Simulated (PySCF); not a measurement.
## What a change does: excited-state calculation on C3H4F2Si

System: C3H4F2Si, SMILES FC(F)C#C[SiH3].
Method of the first run: TDDFT PBE0/def2-TZVP, vertical, gas phase, core orbitals frozen in the response (PySCF 2.14.0).

The geometry comes from this level: PBE0-D3(BJ)/def2-SVP. Text and figures count atoms from 1; the logs count them from 0 in places.

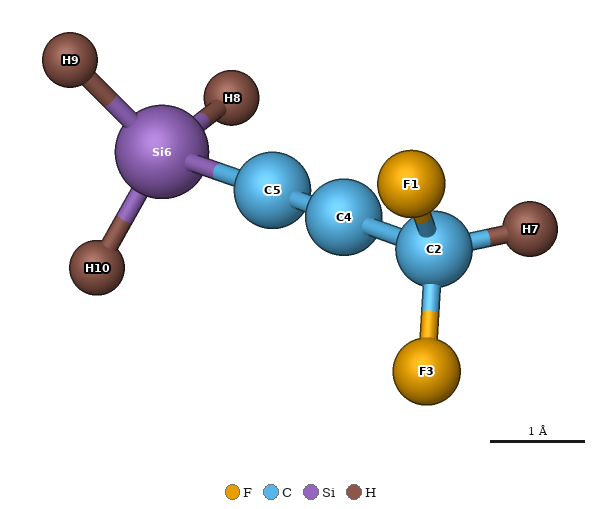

**Figure 1.** The input geometry (ball-and-stick view, seen at a tilt; atoms are numbered from 1 in the order of the input).

**Input, the first run**
```
{"job": {"kind": "uv", "xc": "PBE0", "basis": "def2-TZVP"}, "charge": 0, "multiplicity": 1}
F      2.904201     0.738212     0.045264
C      2.198094    -0.408347     0.116848
F      2.615333    -1.092186     1.202010
C      0.761807    -0.123751     0.212261
C     -0.436848     0.076970     0.258161
Si    -2.245640     0.388932     0.366706
H      2.424346    -1.011208    -0.780980
H     -2.914925    -0.204391    -0.825616
H     -2.483290     1.859481     0.403581
H     -2.771470    -0.244034     1.609235
```

The first line tells a small driver script what to run in PySCF; the rest is the geometry in Å.

Launched with:
```bash
OMP_NUM_THREADS=1 python <driver script> task.json out
```

Hardware: 1 CPU thread, shared host.

**Output (the first run)**
```
coarse grid: 9536 points
cycle   1  E = -605.4174782295  dE =  6.617e-01  |g| = 7.463e-01  |ddm| = 4.015e+00
cycle   2  E = -605.3047518926  dE =  1.127e-01  |g| = 1.120e+00  |ddm| = 1.465e+00
cycle   3  E = -605.5043013786  dE = -1.995e-01  |g| = 1.835e-01  |ddm| = 8.053e-01
cycle   4  E = -605.5111167078  dE = -6.815e-03  |g| = 8.423e-02  |ddm| = 2.104e-01
cycle   5  E = -605.5127671863  dE = -1.650e-03  |g| = 1.879e-02  |ddm| = 1.001e-01
cycle   6  E = -605.5128408605  dE = -7.367e-05  |g| = 3.080e-03  |ddm| = 2.257e-02
cycle   7  E = -605.5128431034  dE = -2.243e-06  |g| = 3.988e-04  |ddm| = 4.265e-03
final grid: 90248 points
cycle   8  E = -605.5151660263  dE = -5.026e-05  |g| = 4.517e-03  |ddm| = 7.285e-02
cycle   9  E = -605.5151643741  dE =  1.652e-06  |g| = 5.623e-03  |ddm| = 1.061e-02
cycle  10  E = -605.5151700016  dE = -5.627e-06  |g| = 9.012e-04  |ddm| = 4.894e-03
cycle  11  E = -605.5151700864  dE = -8.484e-08  |g| = 4.931e-04  |ddm| = 1.006e-03
cycle  12  E = -605.5151701370  dE = -5.060e-08  |g| = 1.975e-04  |ddm| = 4.535e-04
cycle  13  E = -605.5151701462  dE = -9.211e-09  |g| = 1.636e-05  |ddm| = 3.361e-04
cycle  14  E = -605.5151701463  dE = -5.434e-11  |g| = 4.961e-06  |ddm| = 3.264e-05
converged SCF energy = -605.5151701463

Static polarisability (au): isotropic 62.725, principal 48.435 49.483 90.258

Singlet excitations
state   eV       nm        f      main configurations
  1   5.7868    214.3   0.00000   H->L 0.78, H-1->L+1 0.18
  2   6.0708    204.2   0.00117   H-1->L 0.50, H->L+1 0.48
  3   6.0997    203.3   0.00015   H-1->L+1 0.79, H->L 0.19
  4   7.9048    156.8   0.02846   H->L+2 0.94
  5   7.9655    155.7   0.00272   H-1->L+2 0.94
  6   8.1506    152.1   1.02964   H->L+1 0.35, H-1->L 0.35, H-4->L+1 0.09
  7   8.2543    150.2   0.00114   H-2->L 0.66, H-3->L+1 0.17, H-4->L 0.10
  8   8.2953    149.5   0.00045   H-4->L 0.79, H-3->L+1 0.11
  9   8.4931    146.0   0.09426   H-2->L+1 0.65, H-4->L+1 0.13, H-3->L 0.10
 10   8.5637    144.8   0.02312   H-3->L+1 0.64, H-2->L 0.24

Triplet excitations (Tamm-Dancoff, eV): 4.6933 5.1356 5.1504 5.8442
```

For the second run the input was changed thus:
```diff
-"basis": "def2-TZVP"
+"basis": "aug-cc-pVDZ"
```

How does the second run compare with the first run?

The total energy of the second run is 65.9 kcal/mol higher, which measures the change of settings and not a stability. The dipole moment goes from 1.94 to 2.04 D. The strongest computed line goes from 8.15 to 7.95 eV (the strongest in each run, whichever transition that is). The number of SCF iterations is the same. The basis functions go from 216 to 178.

**Output (the second run)**
```
coarse grid: 9536 points
cycle   1  E = -605.3132915946  dE =  6.980e-01  |g| = 6.695e-01  |ddm| = 1.030e+01
cycle   2  E = -605.2175777775  dE =  9.571e-02  |g| = 1.001e+00  |ddm| = 3.175e+00
cycle   3  E = -605.3906812825  dE = -1.731e-01  |g| = 1.709e-01  |ddm| = 1.752e+00
cycle   4  E = -605.3973773042  dE = -6.696e-03  |g| = 6.349e-02  |ddm| = 4.120e-01
cycle   5  E = -605.3983136101  dE = -9.363e-04  |g| = 1.615e-02  |ddm| = 1.243e-01
cycle   6  E = -605.3983734090  dE = -5.980e-05  |g| = 2.440e-03  |ddm| = 5.329e-02
cycle   7  E = -605.3983750103  dE = -1.601e-06  |g| = 2.616e-04  |ddm| = 1.097e-02
final grid: 90248 points
cycle   8  E = -605.4101988246  dE = -2.219e-05  |g| = 5.805e-03  |ddm| = 1.555e-01
cycle   9  E = -605.4101941639  dE =  4.661e-06  |g| = 8.036e-03  |ddm| = 3.288e-02
cycle  10  E = -605.4102058539  dE = -1.169e-05  |g| = 7.041e-04  |ddm| = 1.502e-02
cycle  11  E = -605.4102059327  dE = -7.887e-08  |g| = 3.895e-04  |ddm| = 2.712e-03
cycle  12  E = -605.4102059656  dE = -3.282e-08  |g| = 1.527e-04  |ddm| = 9.050e-04
cycle  13  E = -605.4102059713  dE = -5.760e-09  |g| = 1.345e-05  |ddm| = 2.985e-04
cycle  14  E = -605.4102059714  dE = -4.229e-11  |g| = 4.717e-06  |ddm| = 6.390e-05
converged SCF energy = -605.4102059714

Static polarisability (au): isotropic 67.386, principal 53.028 54.269 94.863

Singlet excitations
state   eV       nm        f      main configurations
  1   5.8074    213.5   0.00001   H->L 0.77, H-1->L+1 0.19
  2   6.0931    203.5   0.00145   H-1->L 0.49, H->L+1 0.47
  3   6.1194    202.6   0.00003   H-1->L+1 0.75, H->L 0.20
  4   7.3800    168.0   0.03052   H->L+2 0.81, H->L+3 0.08
  5   7.4665    166.1   0.00474   H-1->L+2 0.88
  6   7.8495    158.0   0.04337   H->L+3 0.80, H->L+2 0.12
  7   7.9119    156.7   0.01534   H-1->L+3 0.82, H-1->L+2 0.09
  8   7.9501    156.0   0.56004   H->L+4 0.39, H->L+1 0.24, H-1->L 0.20
  9   8.1471    152.2   0.01643   H-1->L+4 0.86
 10   8.1685    151.8   0.39279   H->L+4 0.54, H-1->L 0.13, H->L+1 0.08

Triplet excitations (Tamm-Dancoff, eV): 4.7164 5.1725 5.1872 5.8618
```

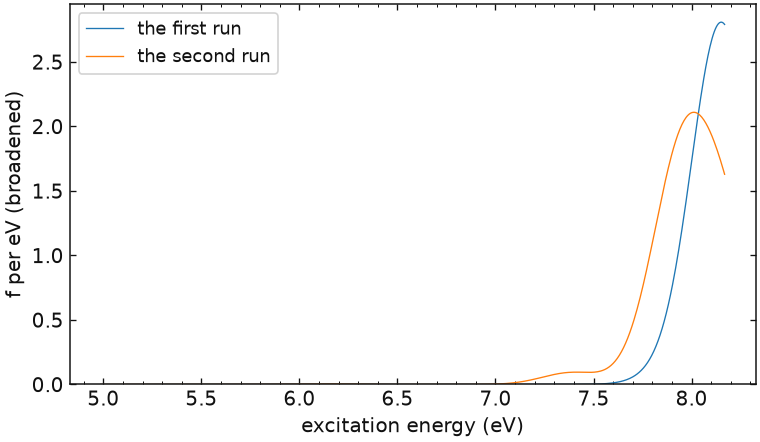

**Figure 2.** Absorption of the two runs from their computed states, each broadened by a Gaussian of 0.35 eV full width; the range ends where the shorter list of states ends.

**The two runs side by side**

| quantity | the first run | the second run |
| --- | --- | --- |
| outcome | converged | converged |
| total energy (hartree) | −605.515170 | −605.410206 |
| HOMO (eV) | −8.62 | −8.60 |
| LUMO (eV) | −0.80 | −0.79 |
| dipole moment (D) | 1.94 | 2.04 |
| lowest excitation (eV) | 5.79 | 5.81 |
| SCF iterations | 14 | 14 |
| strongest computed line (eV) | 8.15 | 7.95 |
| basis functions | 216 | 178 |
| wall time (shared host) | 37 s | 33 s |

Hardware used for the timed runs behind this: one thread of Arm Neoverse V1. The machines were shared with other jobs.
